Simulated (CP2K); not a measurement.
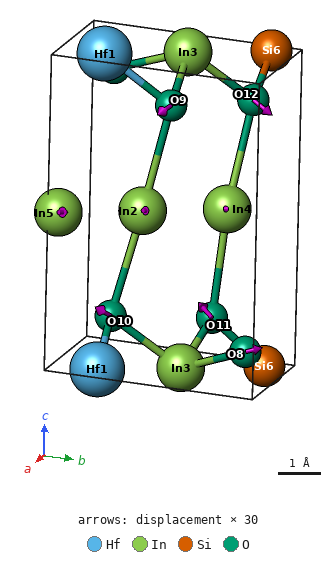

This is a relaxation of a crystal of HfIn4SiO6 (a generated structure, set up in C2). The starting structure is drawn; purple arrows show the displacements (the part carried along by the change of the cell is left out), magnified 30 times.

A ball-and-stick model of the cell of the calculation, seen slightly off an axis.

The run lets cell and atoms move.

Level of theory: CP2K, Kohn-Sham DFT of a periodic cell, PBE, GTH-PBE with UZH-TZVP basis.

Input
```
&GLOBAL
  PROJECT hfin4sio6_vcrelax
  RUN_TYPE CELL_OPT
  PRINT_LEVEL LOW
&END GLOBAL
&FORCE_EVAL
  METHOD QS
  STRESS_TENSOR ANALYTICAL
  &DFT
    BASIS_SET_FILE_NAME BASIS_MOLOPT_UZH
    POTENTIAL_FILE_NAME POTENTIAL_UZH
    &MGRID
      CUTOFF 600
      REL_CUTOFF 60
      NGRIDS 4
    &END MGRID
    &QS
      METHOD GPW
      EPS_DEFAULT 1.0E-9
      EXTRAPOLATION USE_PREV_P
    &END QS
    &KPOINTS
      SCHEME MONKHORST-PACK 5 5 3
      GAMMA_CENTERED T
    &END KPOINTS
    &SCF
      SCF_GUESS ATOMIC
      EPS_SCF 1.0E-6
      MAX_SCF 100
      ADDED_MOS 33
      CHOLESKY OFF
      EPS_EIGVAL 1.0E-7
      &DIAGONALIZATION ON
        ALGORITHM STANDARD
      &END DIAGONALIZATION
      &MIXING ON
        METHOD BROYDEN_MIXING
        ALPHA 0.4
        BETA 1.5
        NBUFFER 8
      &END MIXING
      &SMEAR ON
        METHOD FERMI_DIRAC
        ELECTRONIC_TEMPERATURE [K] 580.226
      &END SMEAR
    &END SCF
    &XC
      &XC_FUNCTIONAL
        &GGA_X_PBE
        &END GGA_X_PBE
        &GGA_C_PBE
        &END GGA_C_PBE
      &END XC_FUNCTIONAL
    &END XC
    &PRINT
      &KPOINTS ON
      &END KPOINTS
      &MULLIKEN ON
        &EACH
          CELL_OPT 0
        &END EACH
        ADD_LAST NUMERIC
      &END MULLIKEN
      &MO ON
        ENERGIES T
        OCCUPATION_NUMBERS T
        &EACH
          QS_SCF 0
          CELL_OPT 0
        &END EACH
        ADD_LAST NUMERIC
      &END MO
    &END PRINT
  &END DFT
  &SUBSYS
    &CELL
      A 5.4313425004 0.0000000000 0.0000000000
      B -2.7152881875 4.7039017225 0.0000000000
      C -0.9282855847 -1.6076866136 7.4069988498
      PERIODIC XYZ
    &END CELL
    &COORD
      SCALED
      Hf  0.7883500000 0.2116500000 0.0000000000
      In  0.6217500000 0.3782500000 0.5000000000
      In  0.4550200000 0.5449800000 0.0000000000
      In  0.2840700000 0.7159300000 0.5000000000
      In  0.9581400000 0.0418600000 0.5000000000
      Si  0.1216800000 0.8783200000 0.0000000000
      O   0.0621900000 0.1141500000 0.8666600000
      O   0.8858500000 0.9378100000 0.1333400000
      O   0.7949000000 0.5378400000 0.8666300000
      O   0.4621600000 0.2051000000 0.1333700000
      O   0.1535200000 0.6287900000 0.1333300000
      O   0.3712100000 0.8464800000 0.8666700000
    &END COORD
    &KIND Hf
      BASIS_SET TZVP-MOLOPT-PBE-GTH-q12
      POTENTIAL GTH-PBE-q12
    &END KIND
    &KIND In
      BASIS_SET TZVP-MOLOPT-PBE-GTH-q13
      POTENTIAL GTH-PBE-q13
    &END KIND
    &KIND Si
      BASIS_SET TZVP-MOLOPT-PBE-GTH-q4
      POTENTIAL GTH-PBE-q4
    &END KIND
    &KIND O
      BASIS_SET TZVP-MOLOPT-PBE-GTH-q6
      POTENTIAL GTH-PBE-q6
    &END KIND
    &PRINT
      &ATOMIC_COORDINATES ON
      &END ATOMIC_COORDINATES
      &CELL ON
      &END CELL
    &END PRINT
  &END SUBSYS
  &PRINT
    &FORCES ON
    &END FORCES
    &STRESS_TENSOR ON
    &END STRESS_TENSOR
  &END PRINT
&END FORCE_EVAL
&MOTION
  &CELL_OPT
    OPTIMIZER BFGS
    MAX_ITER 40
    MAX_FORCE [eV*angstrom^-1] 0.03
    RMS_FORCE [eV*angstrom^-1] 0.03
    MAX_DR 1.0E-2
    RMS_DR 1.0E-2
    EXTERNAL_PRESSURE [bar] 0.0
    PRESSURE_TOLERANCE [bar] 200
    KEEP_SPACE_GROUP T
  &END CELL_OPT
  &PRINT
    &TRAJECTORY ON
    &END TRAJECTORY
    &CELL ON
    &END CELL
    &FORCES ON
    &END FORCES
    &STRESS ON
    &END STRESS
    &RESTART OFF
    &END RESTART
    &RESTART_HISTORY OFF
    &END RESTART_HISTORY
  &END PRINT
&END MOTION
```

Run as
```bash
OMP_NUM_THREADS=1 mpirun -n 6 cp2k.psmp -i hfin4sio6_vcrelax.inp -o hfin4sio6_vcrelax.out
```

> Atoms of which element are displaced furthest, and by how much?

Oxygen: up to 0.022 Å, against 0.013 Å for indium.

> What did the optimiser do to the structure, and how much energy did it gain?

After 13 geometry steps the energy has fallen by 1.8 meV per atom. Largest force component: 0.29 eV/Å at the start, 0.019 eV/Å at the end. The largest moves relative to the cell, 0.022 Å, are those of O atoms. By element the largest moves are O 0.022 Å, In 0.013 Å, Hf 0.002 Å, Si 0.001 Å. Cell: a = b 5.431 → 5.426 Å (−0.1 %), c 7.636 → 7.584 Å (−0.7 %). Volume −0.8 %. Among the contacts that change: In–O 2.725 → 2.699 Å, Hf–O 2.134 → 2.118 Å, In–O 2.228 → 2.237 Å, O–Si 1.852 → 1.856 Å. The space group stays C2 (No. 5).

Timing: the PBE cell relaxation behind this (12 atoms in its input) took 17 min (wall time) on 6 MPI ranks of AMD EPYC 7R13 (Zen 3). The host was shared, so the time is rough.
